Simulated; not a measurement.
# Cs on Ni(111): change of the work function

How does one ordered layer of Cs (fcc site) change the work function of Ni(111), and what dipole does each adsorbate carry?

Method: plane-wave DFT, PBE, built-in PAW.

## (1) Starting point

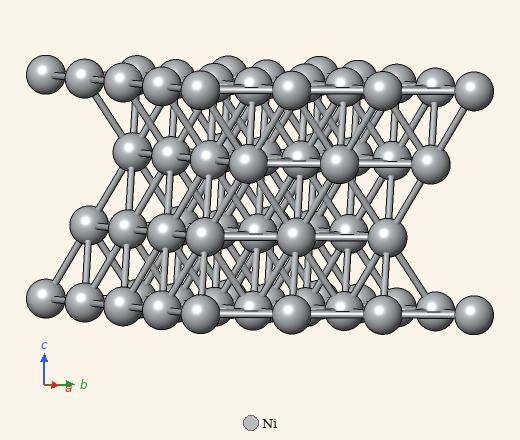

The cell as given, from the side, with the c axis up (nickel light grey). 4×3×1 cells are drawn. Some periodic images of atoms are drawn too.

The cell holds 4 atoms: 4 Ni. Its edges and angles: a = 2.489 Å, b = 2.489 Å, c = 24.097 Å, α = 90.0°, β = 90.0°, γ = 60.0°. Vacuum lies along c.

## (2) The clean slab

The bare slab comes first, as the zero from which every change is counted. The two lowest layers are held at bulk places and the upper ones relax. The dipole correction removes the false field that a one-sided slab makes across the periodic vacuum, so each face gets a flat vacuum level of its own.

The input, input.yaml:

```yaml
crystal:
  lattice:
    - [2.4890158698, 0.0, 0.0]
    - [1.2445079349, 2.1555509736, 0.0]
    - [0.0, 0.0, 24.0968188426]
  atoms:
    - { symbol: Ni, position: [0.0, 0.0, 0.3734932839], spin: 0.7 }
    - { symbol: Ni, position: [0.3333333333, 0.3333333333, 0.4578310946], spin: 0.7 }
    - { symbol: Ni, position: [0.6666666667, 0.6666666667, 0.5421689054], spin: 0.7 }
    - { symbol: Ni, position: [0.0, 0.0, 0.6265067161], spin: 0.7 }
magnetization:
  spin_polarized: true
kpoints:
  mp_grid: { grid: [12, 12, 1] }
hamiltonian:
  xc: pbe
scf:
  occupations: { method: fermi_dirac, width: 0.1 }
  convergence: { dr2_threshold: 1.0e-08 }
efield:
  axis: 3
  dipole_correction: true
  ramp_position: 0.97
  ramp_width: 0.06
relax:
  f_tol: 0.02
  max_steps: 60
  constraints: [{ sites: [0, 1] }]
output:
  write_potential: true
  write_density: true
  volumetric_format: npy
```

The run is started by

```console
$ dft run input.yaml --threads 4 --pin off --max-ram 6144MiB --backend cpu --events-out ev --progress --plain --runs-dir out
```

Numbers of over 12 decimals in the logs are rounded to 6 here.

Output:

```text
Engine: dft, aarch64-unknown-linux-gnu
Pseudopotentials: kind: paw
Pseudopotential: Ni, paw, valence charge 18, recommended cutoff 420 eV (normal), Ni.paw
Functional definition: PBE
  parameter kappa = 0.804
  parameter beta = 0.066725
  exchange = pbe_x(kappa = kappa, mu = beta*pi^2/3)
  correlation = pbe_c(beta = beta)
Crystal: 4 atoms, lattice volume = 129.284 Å³
Basis set: ecut = 420 eV, 2439 PW (Γ), exchange–correlation on 36×36×324 points (8 copies of the dense FFT grid, shifted against one another)
Bands: 45, of which v1, the nominal top of the filled ones, is band 36 counted from 1 (35 counted from 0)
Symmetry: 6 space group operations
k-points: 19 of 144 (time reversal used)
Non-local potential: Ni, projectors of the file, l = 0: 3, l = 1: 2, l = 2: 3, l = 3: 1
PAW form: soft (Blöchl's): semilocal exchange-correlation on the pseudo side does not see the compensation charge
PAW one-centre angular grid: Ni, 590 points (default); XC on 64 Gauss nodes
Initial density: superposition of atomic densities (neutral atoms: chi_scale 0, normalization atom)
Starting moments: Σ|m| = 2.8 μB on 4 of 4 sites
Initial wavefunctions: pseudopotential atomic-orbital guess
Functional: x = pbe(κ = 0.804, μ = 0.219515), c = pbe(β = 0.066725)
SCF iter   1: F=—  HF=-23353.905145 eV  |F-HF|=—  |Δ(HF+E_count)|=         —  Δρ=2.86e-2 (↑1.12e-2 ↓2.86e-2)  dr2=2.62e0  dr2_m=2.76e-1  M=2.997 μB ∫|m|=3.146 μB  β_m=1.00  ethr=3.10e-3  p=0.000 e·Å  D=3.58e-13 V/Å  ΔV_dip=-0.00 eV  dr2_dipole=4.80e-7  V_vac-E_F(+/−)=7.25/7.25 eV  ⟨swp⟩=10.9  Hψ=8806  notcnv=0  defer=16
Mixer restart at iter 1: flushing history
efield: sawtooth ramp at fractional position 0.9700 (set: `efield.ramp_position`, or a place that a band, a saddle search or an elastic batch's reference lends), width 0.0600; the density the first Hamiltonian is built on has a dipole p = 0.000 e·Å; the dipole correction subtracts the counter field D = 3.58e-13 V/Å, which shifts the + side's vacuum level by -0.00 eV against the − side's; the planar-averaged density in the ramp window peaks in size at 7.6e-6 e/Å³
preconditioner: auto → LDOS  [metal: Δε(μ)=0.005 eV  Ē_g=7.174 eV  σ=0.100 eV  W_gap=0.01  n_scr=18 (ndim 8)  ℏωp=20.7 eV  f_vac=0.604  D(μ)=7.90/eV (n_scr^D=102)]
spin=Collinear: LDOS preconditioning applied to the charge; magnetization (m = ρ↑ − ρ↓) channel mixes plain (no charge-response kernel on spin).
SCF iter   2: F=—  HF=-23354.537091 eV  |F-HF|=—  |Δ(HF+E_count)|=   6.32e-1  Δρ=1.21e-2 (↑1.21e-2 ↓9.37e-3)  dr2=4.70e-1  dr2_m=6.08e-3  M=2.950 μB ∫|m|=3.239 μB  β_m=0.32  ethr=3.10e-3  p=-0.000 e·Å  D=-1.18e-5 V/Å  ΔV_dip=0.00 eV  dr2_dipole=1.68e-7  V_vac-E_F(+/−)=6.45/6.45 eV  ⟨swp⟩=2.3  Hψ=2954  notcnv=0  defer=39
density mixer auto → msr1: a metal under ldos (density of states about μ 3.85 of a free-electron gas's, 18 screened modes)
SCF iter   3: F=—  HF=-23355.900692 eV  |F-HF|=—  |Δ(HF+E_count)|=    1.36e0  Δρ=6.31e-3 (↑6.31e-3 ↓4.98e-3)  dr2=1.22e-1  dr2_m=5.55e-3  M=2.942 μB ∫|m|=3.263 μB  β_m=0.52  ethr=6.53e-4  p=-0.000 e·Å  D=-2.38e-7 V/Å  ΔV_dip=0.00 eV  dr2_dipole=6.09e-9  V_vac-E_F(+/−)=6.01/6.01 eV  ⟨swp⟩=3.0  Hψ=2841  notcnv=0  defer=40
SCF iter   4: F=—  HF=-23357.393573 eV  |F-HF|=—  |Δ(HF+E_count)|=         —  Δρ=6.98e-3 (↑4.12e-3 ↓6.98e-3)  dr2=1.03e-1  dr2_m=3.75e-3  M=2.826 μB ∫|m|=3.215 μB  β_m=0.52  ethr=1.70e-4  p=-0.000 e·Å  D=-2.46e-6 V/Å  ΔV_dip=0.00 eV  dr2_dipole=3.12e-9  V_vac-E_F(+/−)=5.44/5.44 eV  ⟨swp⟩=3.7  Hψ=3872  notcnv=0  defer=38
SCF iter   5: F=—  HF=-23357.642354 eV  |F-HF|=—  |Δ(HF+E_count)|=   2.49e-1  Δρ=4.88e-3 (↑1.50e-3 ↓4.88e-3)  dr2=3.19e-2  dr2_m=5.57e-3  M=2.736 μB ∫|m|=3.135 μB  β_m=0.76  ethr=1.43e-4  p=0.000 e·Å  D=9.90e-7 V/Å  ΔV_dip=-0.00 eV  dr2_dipole=4.35e-9  V_vac-E_F(+/−)=5.26/5.26 eV  ⟨swp⟩=2.4  Hψ=2763  notcnv=0  defer=40
SCF iter   6: F=—  HF=-23357.693928 eV  |F-HF|=—  |Δ(HF+E_count)|=   5.16e-2  Δρ=2.88e-3 (↑1.47e-3 ↓2.88e-3)  dr2=1.26e-2  dr2_m=1.52e-3  M=2.669 μB ∫|m|=3.070 μB  β_m=0.86  ethr=4.44e-5  p=-0.000 e·Å  D=-5.87e-6 V/Å  ΔV_dip=0.00 eV  dr2_dipole=2.12e-8  V_vac-E_F(+/−)=5.15/5.15 eV  ⟨swp⟩=2.2  Hψ=2708  notcnv=0  defer=40
SCF iter   7: F=—  HF=-23357.694448 eV  |F-HF|=—  |Δ(HF+E_count)|=   5.20e-4  Δρ=2.31e-3 (↑1.35e-3 ↓2.31e-3)  dr2=9.68e-3  dr2_m=5.46e-4  M=2.662 μB ∫|m|=3.065 μB  β_m=0.72  ethr=1.75e-5  p=0.000 e·Å  D=1.37e-5 V/Å  ΔV_dip=-0.00 eV  dr2_dipole=5.02e-8  V_vac-E_F(+/−)=5.06/5.06 eV  ⟨swp⟩=2.7  Hψ=3609  notcnv=0  defer=46
SCF iter   8: F=—  HF=-23357.693229 eV  |F-HF|=—  |Δ(HF+E_count)|=   1.22e-3  Δρ=4.06e-4 (↑1.85e-4 ↓4.06e-4)  dr2=3.64e-4  dr2_m=1.71e-5  M=2.660 μB ∫|m|=3.064 μB  β_m=0.68  ethr=1.34e-5  p=-0.000 e·Å  D=-3.61e-6 V/Å  ΔV_dip=0.00 eV  dr2_dipole=1.02e-8  V_vac-E_F(+/−)=5.09/5.09 eV  ⟨swp⟩=2.0  Hψ=2577  notcnv=0  defer=48
SCF iter   9: F=—  HF=-23357.693190 eV  |F-HF|=—  |Δ(HF+E_count)|=   3.90e-5  Δρ=1.79e-4 (↑7.00e-5 ↓1.79e-4)  dr2=3.02e-5  dr2_m=1.70e-5  M=2.661 μB ∫|m|=3.067 μB  β_m=0.69  ethr=5.05e-7  p=0.000 e·Å  D=3.88e-6 V/Å  ΔV_dip=-0.00 eV  dr2_dipole=1.52e-8  V_vac-E_F(+/−)=5.09/5.09 eV  ⟨swp⟩=3.2  Hψ=3585  notcnv=0  defer=48
SCF iter  10: F=—  HF=-23357.693186 eV  |F-HF|=—  |Δ(HF+E_count)|=   3.73e-6  Δρ=5.06e-5 (↑4.30e-5 ↓5.06e-5)  dr2=1.84e-6  dr2_m=2.32e-6  M=2.661 μB ∫|m|=3.067 μB  β_m=0.80  ethr=4.19e-8  p=-0.000 e·Å  D=-3.65e-6 V/Å  ΔV_dip=0.00 eV  dr2_dipole=5.47e-9  V_vac-E_F(+/−)=5.08/5.08 eV  ⟨swp⟩=2.1  Hψ=2596  notcnv=0  defer=48
SCF iter  11: F=—  HF=-23357.693187 eV  |F-HF|=—  |Δ(HF+E_count)|=   9.69e-7  Δρ=2.04e-5 (↑1.28e-5 ↓2.04e-5)  dr2=6.04e-7  dr2_m=1.91e-7  M=2.661 μB ∫|m|=3.067 μB  β_m=0.87  ethr=2.55e-9  p=0.000 e·Å  D=7.85e-6 V/Å  ΔV_dip=-0.00 eV  dr2_dipole=2.85e-8  V_vac-E_F(+/−)=5.08/5.08 eV  ⟨swp⟩=2.1  Hψ=2536  notcnv=0  defer=48
SCF iter  12: F=—  HF=-23357.693187 eV  |F-HF|=—  |Δ(HF+E_count)|=   2.54e-7  Δρ=1.80e-5 (↑1.52e-5 ↓1.80e-5)  dr2=9.37e-7  dr2_m=1.72e-8  M=2.661 μB ∫|m|=3.067 μB  β_m=0.65  ethr=8.40e-10  p=-0.000 e·Å  D=-1.24e-5 V/Å  ΔV_dip=0.00 eV  dr2_dipole=7.49e-8  V_vac-E_F(+/−)=5.08/5.08 eV  ⟨swp⟩=2.4  Hψ=3336  notcnv=0  defer=48
SCF iter  13: F=—  HF=-23357.693187 eV  |F-HF|=—  |Δ(HF+E_count)|=   2.15e-7  Δρ=3.06e-6 (↑2.12e-6 ↓3.06e-6)  dr2=3.80e-8  dr2_m=2.53e-9  M=2.661 μB ∫|m|=3.067 μB  β_m=0.82  ethr=8.40e-10  p=-0.000 e·Å  D=-2.07e-6 V/Å  ΔV_dip=0.00 eV  dr2_dipole=9.62e-9  V_vac-E_F(+/−)=5.08/5.08 eV  ⟨swp⟩=2.1  Hψ=2509  notcnv=0  defer=48
[...]
density mixer auto → msr1: a metal under ldos (density of states about μ 3.54 of a free-electron gas's, 18 screened modes)
SCF iter   3: F=—  HF=-23357.695252 eV  |F-HF|=—  |Δ(HF+E_count)|=   3.46e-6  Δρ=3.61e-4 (↑3.61e-4 ↓2.26e-4)  dr2=1.98e-4  dr2_m=3.76e-5  M=2.664 μB ∫|m|=3.069 μB  β_m=0.44  ethr=1.15e-6  p=0.001 e·Å  D=1.05e-3 V/Å  ΔV_dip=-0.03 eV  dr2_dipole=3.96e-5  V_vac-E_F(+/−)=5.05/5.08 eV  ⟨swp⟩=1.8  Hψ=2160  notcnv=0  defer=48
SCF iter   4: F=—  HF=-23357.695307 eV  |F-HF|=—  |Δ(HF+E_count)|=   5.46e-5  Δρ=1.71e-4 (↑1.71e-4 ↓1.57e-4)  dr2=3.30e-5  dr2_m=2.06e-5  M=2.663 μB ∫|m|=3.067 μB  β_m=0.46  ethr=2.74e-7  p=0.001 e·Å  D=8.26e-4 V/Å  ΔV_dip=-0.02 eV  dr2_dipole=2.45e-8  V_vac-E_F(+/−)=5.06/5.08 eV  ⟨swp⟩=1.5  Hψ=1942  notcnv=0  defer=48
SCF iter   5: F=—  HF=-23357.695322 eV  |F-HF|=—  |Δ(HF+E_count)|=   1.50e-5  Δρ=7.39e-5 (↑5.22e-5 ↓7.39e-5)  dr2=5.11e-6  dr2_m=4.02e-6  M=2.662 μB ∫|m|=3.067 μB  β_m=0.61  ethr=4.58e-8  p=0.000 e·Å  D=6.00e-4 V/Å  ΔV_dip=-0.01 eV  dr2_dipole=8.35e-7  V_vac-E_F(+/−)=5.07/5.08 eV  ⟨swp⟩=2.2  Hψ=2990  notcnv=0  defer=48
SCF iter   6: F=—  HF=-23357.695328 eV  |F-HF|=—  |Δ(HF+E_count)|=   6.07e-6  Δρ=4.54e-5 (↑4.33e-5 ↓4.54e-5)  dr2=5.56e-6  dr2_m=7.72e-7  M=2.661 μB ∫|m|=3.066 μB  β_m=0.57  ethr=7.10e-9  p=0.000 e·Å  D=4.49e-4 V/Å  ΔV_dip=-0.01 eV  dr2_dipole=1.55e-7  V_vac-E_F(+/−)=5.07/5.08 eV  ⟨swp⟩=3.1  Hψ=3523  notcnv=0  defer=48
SCF iter   7: F=—  HF=-23357.695328 eV  |F-HF|=—  |Δ(HF+E_count)|=   4.71e-7  Δρ=2.52e-5 (↑2.52e-5 ↓1.49e-5)  dr2=2.59e-6  dr2_m=2.45e-7  M=2.661 μB ∫|m|=3.065 μB  β_m=0.52  ethr=7.10e-9  p=0.000 e·Å  D=3.65e-4 V/Å  ΔV_dip=-0.01 eV  dr2_dipole=9.20e-7  V_vac-E_F(+/−)=5.07/5.08 eV  ⟨swp⟩=2.1  Hψ=2796  notcnv=0  defer=48
SCF iter   8: F=—  HF=-23357.695328 eV  |F-HF|=—  |Δ(HF+E_count)|=   1.09e-7  Δρ=1.02e-5 (↑9.83e-6 ↓1.02e-5)  dr2=4.19e-8  dr2_m=1.01e-7  M=2.661 μB ∫|m|=3.065 μB  β_m=0.69  ethr=3.59e-9  p=0.000 e·Å  D=3.80e-4 V/Å  ΔV_dip=-0.01 eV  dr2_dipole=2.31e-9  V_vac-E_F(+/−)=5.07/5.08 eV  ⟨swp⟩=2.4  Hψ=2348  notcnv=0  defer=48
SCF iter   9: F=—  HF=-23357.695329 eV  |F-HF|=—  |Δ(HF+E_count)|=   1.88e-7  Δρ=4.90e-6 (↑4.06e-6 ↓4.90e-6)  dr2=1.37e-7  dr2_m=1.16e-8  M=2.660 μB ∫|m|=3.065 μB  β_m=0.62  ethr=5.82e-11  p=0.000 e·Å  D=3.76e-4 V/Å  ΔV_dip=-0.01 eV  dr2_dipole=2.32e-9  V_vac-E_F(+/−)=5.07/5.08 eV  ⟨swp⟩=3.1  Hψ=3692  notcnv=0  defer=48
SCF iter  10: F=—  HF=-23357.695329 eV  |F-HF|=—  |Δ(HF+E_count)|=   1.71e-9  Δρ=2.50e-6 (↑2.50e-6 ↓2.28e-6)  dr2=2.54e-8  dr2_m=3.15e-9  M=2.660 μB ∫|m|=3.065 μB  β_m=0.56  ethr=5.82e-11  p=0.000 e·Å  D=3.70e-4 V/Å  ΔV_dip=-0.01 eV  dr2_dipole=7.77e-9  V_vac-E_F(+/−)=5.07/5.08 eV  ⟨swp⟩=2.3  Hψ=3260  notcnv=0  defer=48
SCF iter  11: F=—  HF=-23357.695329 eV  |F-HF|=—  |Δ(HF+E_count)|=   4.01e-9  Δρ=1.37e-6 (↑1.37e-6 ↓1.25e-6)  dr2=3.06e-9  dr2_m=1.07e-9  M=2.660 μB ∫|m|=3.065 μB  β_m=0.56  ethr=3.52e-11  p=0.000 e·Å  D=3.74e-4 V/Å  ΔV_dip=-0.01 eV  dr2_dipole=4.16e-10  V_vac-E_F(+/−)=5.07/5.08 eV  ⟨swp⟩=2.0  Hψ=2494  notcnv=0  defer=48
SCF iter  12: F=—  HF=-23357.695329 eV  |F-HF|=—  |Δ(HF+E_count)|=  2.91e-11  Δρ=9.58e-7 (↑9.58e-7 ↓4.74e-7)  dr2=1.32e-9  dr2_m=5.62e-10  M=2.660 μB ∫|m|=3.065 μB  β_m=0.78  ethr=4.26e-12  p=0.000 e·Å  D=3.75e-4 V/Å  ΔV_dip=-0.01 eV  dr2_dipole=6.95e-11  V_vac-E_F(+/−)=5.07/5.08 eV  ⟨swp⟩=2.1  Hψ=2475  notcnv=0  defer=48
SCF iter  13: F=—  HF=-23357.695329 eV  |F-HF|=—  |Δ(HF+E_count)|=   1.55e-9  Δρ=2.67e-6 (↑4.00e-7 ↓2.67e-6)  dr2=1.68e-8  dr2_m=1.71e-9  M=2.660 μB ∫|m|=3.065 μB  β_m=0.89  ethr=1.84e-12  p=0.000 e·Å  D=3.77e-4 V/Å  ΔV_dip=-0.01 eV  dr2_dipole=1.69e-11  V_vac-E_F(+/−)=5.07/5.08 eV  ⟨swp⟩=2.1  Hψ=2451  notcnv=0  defer=48
SCF iter  14: F=-23357.695329 eV  HF=-23357.695329 eV  |F-HF|=3.21e-9  |Δ(HF+E_count)|=  6.80e-10  Δρ=9.79e-7 (↑4.19e-7 ↓9.79e-7)  dr2=3.30e-9  dr2_m=1.18e-10  M=2.660 μB ∫|m|=3.065 μB  ethr=1.84e-12  p=0.000 e·Å  D=3.78e-4 V/Å  ΔV_dip=-0.01 eV  dr2_dipole=6.52e-10  V_vac-E_F(+/−)=5.07/5.08 eV  ⟨swp⟩=6.4  Hψ=10591  notcnv=0
SCF 3 converged in 14 iterations: F = -23357.695329 eV  dr2 = 3.30e-9
relax step   3: F+E_penalty+E_count = -23357.69532856 eV  Δ(F+E_penalty+E_count) = -7.169e-4 eV  max|allowed force component| = 2.492e-3 eV/Å  Δτ_max = 0.0193 Å  (14 SCF iters, accepted)
NSCF: frozen V_eff on 19 k-points
the band table was solved once a step of the walk had ended and its energy, with any forces and stress, was formed, with the checks that follow a solve (9205 applications of the Hamiltonian). They found nothing against the state; the energy, forces and stress were not computed again (output.eigenvalues in the input reference)
WARN: The output density's exchange-correlation potential varies sharply where the density is thin. Do not read a vacuum level from v_tot or v_xc, or from such a field of the output density. On a cell that repeats whose density bears no net charge and no dipole along the vacuum's axis use v_es (v_loc + v_h of the components); under efield.dipole_correction with no amplitude use v_es + v_field, which holds any externa [...]
SCF converged after 14 iterations
Magnetization: 2.6604 μB (37.3302 up, 34.6698 down)
Absolute magnetization: 3.0681 μB (∫|ρ↑−ρ↓|, with the PAW one-centre terms)
Spin contamination: 0.0397 ħ² per cell (⟨S²⟩ above its minimum at these occupations)
Per-site moments (μB) at R_I (Å): [(0.697093, 1.026719), (0.715500, 1.024444), (0.716982, 1.017614), (0.700575, 1.017614)]
Free energy (F): -23357.695329 eV
Harris-Foulkes:  -23357.695329 eV  (|F-HF|=3.21e-9)
Internal energy: -23357.459514 eV  (E = F + TS)
E sigma→0 (E₀):  -23357.577421 eV
Entropy (-TS):   -0.235815 eV (-58.954 meV/atom)
Fermi energy:    2.806611 eV
Dipole field:    D = 0.000421 V/Å  (p = 0.000301 e·Å, saw-weighted, corrected)
Work function:   Φ+ = 5.0720 eV   Φ− = 5.0821 eV
Levels:          The Fermi level and band energies are counted from a zero that moves with the ramp; work functions are not
--- Per-component energies (eV) ---
  E_band       = -2233.047899
  E_kinetic    = 1126.070205
  E_local      = -172553.849253  (includes V_loc(G=0)·N_el)
  E_nonlocal   = 2547.333315
  E_hartree    = 84594.355763
  E_xc         = -336.334421
  E_vxc        = -433.429845  (∫ρ·V_xc dr)
  E_paw        = -6522.740077  (= ΣΔE_a)
  E_vpaw       = -2107.890493  (= ΣTr[D̂ρ^β])
  E_aug_tail   = 0.002094  (compensation charges beyond the density's cutoff)
  E_efield     = 0.000000  (sawtooth field / dipole correction)
  E_vefield    = 0.000308  (∫n·V_field dr)
  E_ewald      = 67787.702860
  E_smearing   = -0.235815  (= −TS)
  E_closure    = -0.000000  (closes the sum)
  Σ components = -23357.695329   (vs F -23357.695329, Δ=0.00e0)
--- Forces (eV/Å), atoms counted from 1 ---
  atom   1  Ni    -0.00000000    -0.00000000     0.14360150
  atom   2  Ni    -0.00000000     0.00000000    -0.14452133
  atom   3  Ni     0.00000000     0.00000000    -0.00158587
  atom   4  Ni    -0.00000000     0.00000000     0.00249198
  max |Σ_I F_I| component: 1.37e-5 eV/Å
--- Band table (eV; the first three rows and the last of 38) ---
  k-point 0 ↑: bands = [... 32 lower, 1.4980, 1.6464, 1.6464, 2.0208, 2.0208, 2.1301, 2.1788, 2.1788, ... 5 higher]
  k-point 1 ↑: bands = [... 32 lower, 1.4402, 1.5080, 1.6627, 1.6938, 1.8504, 2.0182, 2.1827, 2.7997, ... 5 higher]
  k-point 2 ↑: bands = [... 32 lower, 1.2167, 1.3936, 1.5035, 1.6730, 2.0108, 2.1822, 2.1914, 3.6577, ... 5 higher]
  k-point 18 ↓: bands = [... 32 lower, 2.7441, 2.8850, 2.8850, 2.8927, 7.8453, 8.0826, 8.0958, 8.8517, ... 5 higher]
--- Relaxed structure (3 steps of the walk, 3 accepted, 0 SCFs on fresh bases) ---
  F+E_penalty+E_count = -23357.69532856 eV   max|allowed force component| = 2.492e-3 eV/Å
  atoms:
    - { symbol: Ni, position: [0.0, 0.0, 0.373493] }
    - { symbol: Ni, position: [0.333333, 0.333333, 0.4578310946] }
    - { symbol: Ni, position: [0.666667, 0.666667, 0.541888] }
    - { symbol: Ni, position: [0, 0.0, 0.625102] }
```

Elapsed: 23 s, on 4 threads of Arm Neoverse V2, shared host; peak memory 0.52 GiB.

Step by step:

```tsv
step	energy less that of the first step (eV)	largest force component (eV/Å)
1	0.0000	0.1468
2	-0.0014	0.0868
3	-0.0021	0.0025
```

The run keeps the 6 symmetry operations that it works with, so distortions that break them were not tested.

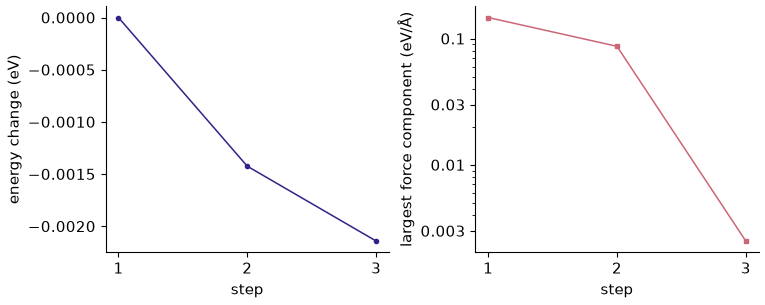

Energy and largest force along the relaxation.

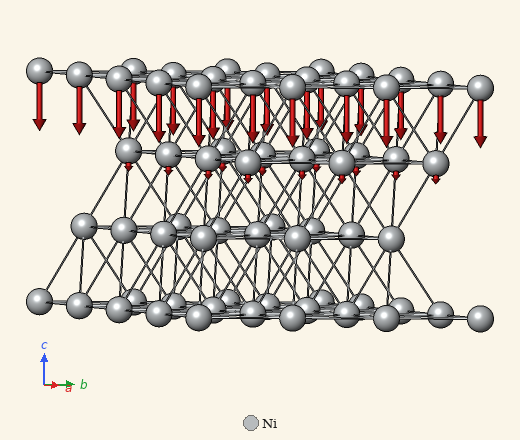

Displacements in the relaxation, exaggerated; the longest in the cell stands for 0.03 Å. 4×3×1 cells are drawn. Some periodic images of atoms are drawn too.

The atoms that moved most (Å):

```tsv
atom	dx	dy	dz	length
Ni4	0.000	0.000	-0.034	0.034
Ni3	0.000	0.000	-0.007	0.007
```

The relaxed structure:

```xyz
4
Lattice="2.4890 0.0000 0.0000 1.2445 2.1556 0.0000 0.0000 0.0000 24.0968" Properties=species:S:1:pos:R:3
Ni    0.0000    0.0000    9.0000
Ni    1.2445    0.7185   11.0323
Ni    2.4890    1.4370   13.0578
Ni    0.0000    0.0000   15.0630
```

Numbers from this step:

```
energy at zero smearing   : -23357.5774 eV
total moment              : 2.660 μB
site moments              : 0.6971, 0.7155, 0.7170, 0.7006 μB
work function, upper face : 5.072 eV
dipole along the normal   : 3.01e-4 e·Å
```

Running mean over 2.032 Å of the planar mean; the ramp of the sawtooth is left out. The electron's electrostatic potential energy less the Fermi level by z:

```tsv
z (Å)	electron's electrostatic potential energy less the Fermi level (eV)
3	5.08
4	5.08
5	5.08
6	5.03
7	4.40
8	-3.19
9	-10.0
10	-10.3
11	-10.4
12	-10.5
13	-10.4
14	-10.6
15	-10.2
16	-3.97
17	4.26
18	5.01
19	5.07
20	5.07
21	5.07
```

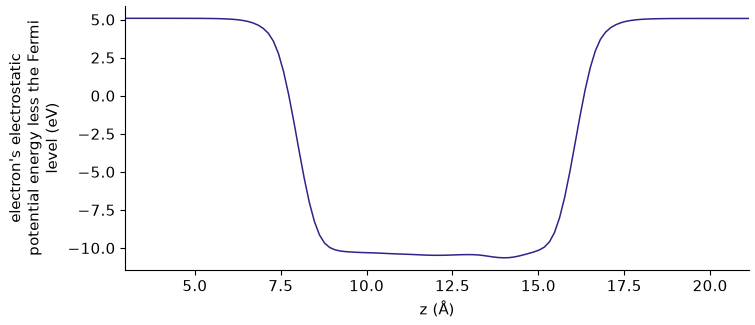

Electron's electrostatic potential energy less the Fermi level against z.

Site moment by atom:

```tsv
atom	site moment (μB)
Ni1	0.697
Ni2	0.715
Ni3	0.717
Ni4	0.701
```

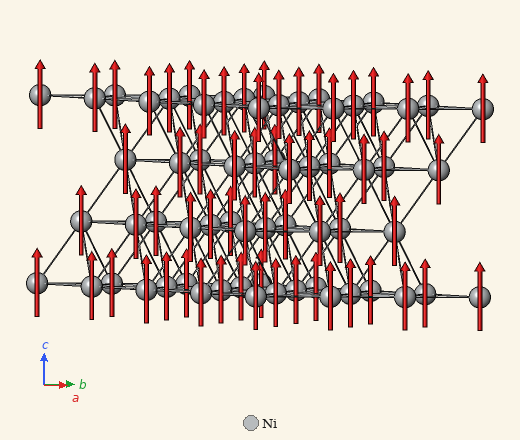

Site moment as arrows, the longest 0.717 μB. Up and down stand for the sign. Arrows give size and sign along the axis of quantisation, drawn up and down the page. 4×3×1 cells are drawn. Some periodic images of atoms are drawn too.

The relaxation took 3 steps and lowered the energy by 0.0021 eV; the largest force on the free atoms ends at 0.0025 eV/Å.

The work function of the upper face is 5.07 eV.

[end of part 1 of 3]

[Logs are printed without paths, hosts, clocks, repeated set-up lines and the standing remarks that a program may print on its own settings, such as how far it seeks lower states.]

[Hosts, paths, dates, database ids (printed as entryN), source tags and the programs' standing remarks are cut or masked in the printed files.]

[Maps of the electrostatic potential energy from the program leave out the sawtooth potential of an applied field or a dipole correction, so their vacuum need not be flat; planar profiles and work functions include it.]
